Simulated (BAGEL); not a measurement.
# SiH4O3 (SMILES O[SiH](O)O) at PBE0/6-311+G(d,p) (density fitting with qzvpp-jkfit)

What is the energy change on altering one bond length of SiH4O3 at PBE0/6-311+G** (density fitting with qzvpp-jkfit)? 

The results are computed with BAGEL 1.2.2.

3 further runs of the same task are left out: 1 that didn't finish, 2 set aside as unsound or not needed.

### 1 The molecule

SiH4O3 has 8 atoms, charge 0, and is taken as a singlet. As SMILES, `O[SiH](O)O`. The coordinates come from a PBE0-D4/def2-TZVP relaxation. This is one conformer, not always the lowest.

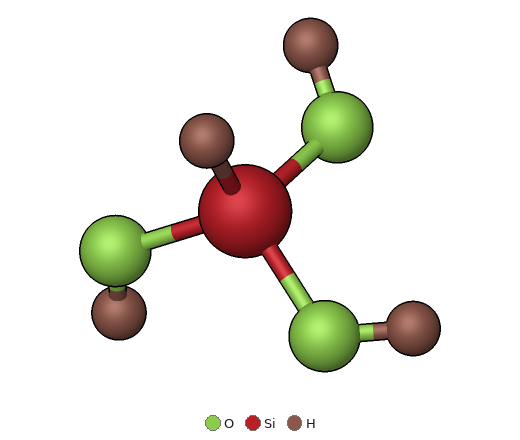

The structure, seen from a chosen angle (oxygen green, silicon red, hydrogen brown).

### 2 A single-point energy at PBE0/6-311+G(d,p) (density fitting with qzvpp-jkfit)

Contents of dft.json:

```json
{ "bagel" : [

{
  "title" : "molecule",
  "basis" : "6-311+gss.json",
  "df_basis" : "qzvpp-jkfit",
  "angstrom" : "true",
  "geometry" : [
    { "atom" : "O", "xyz" : [       0.057900,       1.618800,      -0.225000 ] },
    { "atom" : "Si", "xyz" : [      -0.171600,       0.082600,       0.269200 ] },
    { "atom" : "O", "xyz" : [       1.169300,      -0.861100,       0.196500 ] },
    { "atom" : "O", "xyz" : [      -1.250800,      -0.639700,      -0.721300 ] },
    { "atom" : "H", "xyz" : [       0.176800,       1.769800,      -1.164500 ] },
    { "atom" : "H", "xyz" : [      -0.642800,       0.209400,       1.662000 ] },
    { "atom" : "H", "xyz" : [       1.894900,      -0.655000,       0.786800 ] },
    { "atom" : "H", "xyz" : [      -1.141700,      -1.581700,      -0.859700 ] }
  ]
},

{
  "title" : "ks",
  "xc_func" : "pbe0"
},

{
  "title" : "print",
  "file" : "orbitals.molden",
  "orbitals" : "true"
}

]}
```

The basis set 6-311+G** is read from a file made from the Basis Set Exchange's data (not shown).

Launch:

```bash
BAGEL_NUM_THREADS=1 BAGEL dft.json > dft.out
```

Standard output:

```text
* using 1 threads per process

  ===============================================================
  ===============================================================

  *** Geometry ***

  { "atom" : "O", "xyz" : [      0.109415,      3.059089,     -0.425188 ] },
  { "atom" : "Si", "xyz" : [     -0.324277,      0.156091,      0.508714 ] },
  { "atom" : "O", "xyz" : [      2.209657,     -1.627243,      0.371331 ] },
  { "atom" : "O", "xyz" : [     -2.363669,     -1.208858,     -1.363059 ] },
  { "atom" : "H", "xyz" : [      0.334104,      3.344437,     -2.200586 ] },
  { "atom" : "H", "xyz" : [     -1.214716,      0.395709,      3.140725 ] },
  { "atom" : "H", "xyz" : [      3.580842,     -1.237771,      1.486837 ] },
  { "atom" : "H", "xyz" : [     -2.157500,     -2.988980,     -1.624598 ] },

  Number of auxiliary basis functions:      431

  Since a DF basis is specified, we compute 2- and 3-index integrals:
    o Being stored without compression. Storage requirement is 0.050 GB

  Number of basis functions:      120
  Number of electrons      :       42

    * METHOD: MOLECULE                             0.37

  *** Kohn-Sham DFT ***

    * Removing 14519 points whose weight is below 1.00e-10
    * Grid points: 104729

  === Nuclear Repulsion ===
   189.2501223718

       - DIIS with orbital gradients will be used.

  === KS iteration (pbe0 / 6-311+gss.json) ===
      0       -423.42633649          0.29027459           0.68
      1       -373.76150134          0.19611195           0.67
      2       -438.13266292          0.23736458           0.67
      3       -502.56759474          0.16250212           0.67
      4       -512.22058139          0.08947261           0.67
      5       -515.80475062          0.05209359           0.67
      6       -516.64250342          0.04235368           0.67
      7       -517.36383938          0.01221340           0.67
      8       -517.42949411          0.00260691           0.67
      9       -517.43072220          0.00177930           0.67
     10       -517.43182410          0.00024668           0.67
     11       -517.43184570          0.00002462           0.67
     12       -517.43184594          0.00000966           0.67
     13       -517.43184596          0.00000644           0.67
     14       -517.43184597          0.00000075           0.67
     15       -517.43184597          0.00000020           0.67
     16       -517.43184597          0.00000008           0.67
     17       -517.43184597          0.00000004           0.67
     18       -517.43184597          0.00000002           0.67
     19       -517.43184597          0.00000000           0.67
    * SCF iteration converged.

    * Permanent dipole moment:
           (   -0.556794,     0.365480,     0.009208) a.u.

    * METHOD: KS                                  14.31

    * METHOD: PRINT                                0.07

  ===============================================================
```

Run time: 15 s. Hardware: 1 thread of Arm Neoverse N1, shared host; peak memory 0.57 GiB.

### 3 The distorted shape

Contents of input.json:

```json
{ "bagel": [

{
  "title": "molecule",
  "basis": "6-311+gss.json",
  "df_basis": "qzvpp-jkfit",
  "angstrom": true,
  "geometry": [
    { "atom": "O", "xyz": [      -0.050942,       1.587884,      -0.313547 ] },
    { "atom": "Si", "xyz": [      -0.280442,       0.051684,       0.180653 ] },
    { "atom": "O", "xyz": [       1.060458,      -0.892016,       0.107953 ] },
    { "atom": "O", "xyz": [      -1.359642,      -0.670616,      -0.809847 ] },
    { "atom": "H", "xyz": [       0.067958,       1.738884,      -1.253047 ] },
    { "atom": "H", "xyz": [      -0.751642,       0.178484,       1.573453 ] },
    { "atom": "H", "xyz": [       1.894900,      -0.655000,       0.786800 ] },
    { "atom": "H", "xyz": [      -1.250542,      -1.612616,      -0.948247 ] }
  ]
},

{ "title": "ks", "xc_func": "pbe0", "charge": 0 },

{ "title": "print", "file": "orbitals.molden", "orbitals": true }

]}
```

The basis set 6-311+G** is read from a file made from the Basis Set Exchange's data (not shown).

Launch:

```bash
BAGEL_NUM_THREADS=1 BAGEL input.json > input.out
```

Standard output:

```text
* using 1 threads per process

  ===============================================================
  ===============================================================

  *** Geometry ***

  { "atom" : "O", "xyz" : [     -0.096266,      3.000666,     -0.592518 ] },
  { "atom" : "Si", "xyz" : [     -0.529959,      0.097669,      0.341385 ] },
  { "atom" : "O", "xyz" : [      2.003975,     -1.685666,      0.204002 ] },
  { "atom" : "O", "xyz" : [     -2.569351,     -1.267281,     -1.530389 ] },
  { "atom" : "H", "xyz" : [      0.128422,      3.286015,     -2.367916 ] },
  { "atom" : "H", "xyz" : [     -1.420398,      0.337286,      2.973395 ] },
  { "atom" : "H", "xyz" : [      3.580842,     -1.237771,      1.486837 ] },
  { "atom" : "H", "xyz" : [     -2.363182,     -3.047403,     -1.791927 ] },

  Number of auxiliary basis functions:      431

  Since a DF basis is specified, we compute 2- and 3-index integrals:
    o Being stored without compression. Storage requirement is 0.050 GB

  Number of basis functions:      120
  Number of electrons      :       42

    * METHOD: MOLECULE                             0.37

  *** Kohn-Sham DFT ***

    * Removing 14344 points whose weight is below 1.00e-10
    * Grid points: 104904

  === Nuclear Repulsion ===
   188.4277999016

       - DIIS with orbital gradients will be used.

  === KS iteration (pbe0 / 6-311+gss.json) ===
      0       -423.42230056          0.28900106           0.69
      1       -373.23044751          0.19366580           0.67
      2       -438.40702906          0.23731167           0.67
      3       -502.25824949          0.16212319           0.67
      4       -512.03497606          0.09013359           0.67
      5       -515.70628637          0.05286990           0.67
      6       -516.80769176          0.03670135           0.67
      7       -517.31822725          0.01515492           0.67
      8       -517.41540305          0.00194644           0.67
      9       -517.41631109          0.00102337           0.67
     10       -517.41664532          0.00036367           0.67
     11       -517.41669316          0.00002820           0.67
     12       -517.41669350          0.00000699           0.67
     13       -517.41669352          0.00000314           0.67
     14       -517.41669352          0.00000057           0.67
     15       -517.41669352          0.00000023           0.67
     16       -517.41669352          0.00000011           0.67
     17       -517.41669352          0.00000005           0.67
     18       -517.41669352          0.00000002           0.67
     19       -517.41669352          0.00000000           0.67
    * SCF iteration converged.

    * Permanent dipole moment:
           (   -0.614738,     0.364713,    -0.026637) a.u.

    * METHOD: KS                                  14.46

    * METHOD: PRINT                                0.06

  ===============================================================
```

It took 15 s on 1 thread of Arm Neoverse N1, shared host; peak memory 0.57 GiB.

### 4 What came out

Level: PBE0/6-311+G** (density fitting with qzvpp-jkfit).

```
                                                         quantity          value
                                        first shape: total energy  -517.43185 Eh
                                       first shape: dipole moment         1.69 D
                                         first shape: HOMO energy       -9.18 eV
                                         first shape: LUMO energy       -0.11 eV
                                       first shape: HOMO–LUMO gap        9.07 eV
                                    distorted shape: total energy  -517.41669 Eh
                                   distorted shape: dipole moment         1.82 D
                                     distorted shape: HOMO energy       -9.13 eV
                                     distorted shape: LUMO energy       -0.44 eV
                                   distorted shape: HOMO–LUMO gap        8.68 eV
energy change with the O3–H7 bond stretched from 0.958 to 1.102 Å       0.412 eV
```

**Reading.** With the O3–H7 bond stretched from 0.958 to 1.102 Å the energy rises by 0.41 eV (39.8 kJ/mol). The first shape isn't relaxed at this level, so the change isn't measured from a minimum.
